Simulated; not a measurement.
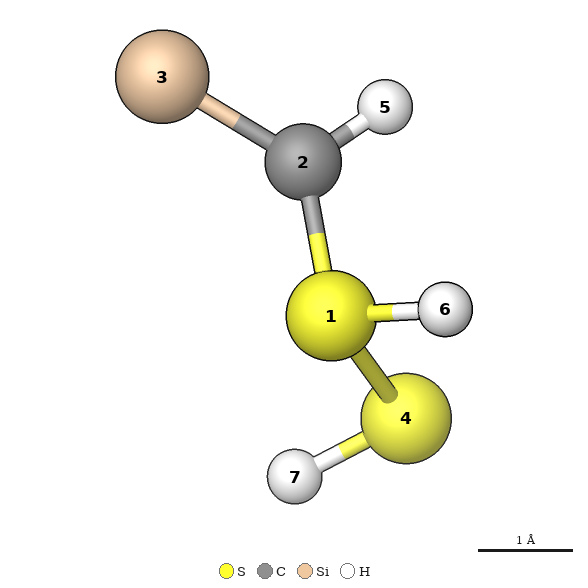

The view is orthographic, and the bar gives the scale. Charge +1, singlet. The computed structure is the end point of a PBE-D4/def2-SVP optimisation. No frequency run is at hand to confirm it as a minimum.

Write Cartesian coordinates in Å in the frame of the picture: x to the right, y up, z towards the viewer, origin at the mean of the atomic positions.

```xyz
7
CH3S2Si
S   -0.01  -0.53   0.63
C   -0.32   1.12   0.22
Si  -1.83   2.04   0.30
S    0.79  -1.63  -1.04
H    0.56   1.71  -0.12
H    1.21  -0.46   1.26
H   -0.41  -2.26  -1.25
```

Run time: the run behind this (7 atoms in its input) needed 28 s on 2 threads of Arm Neoverse V1. The host was shared, and the program was a development build.
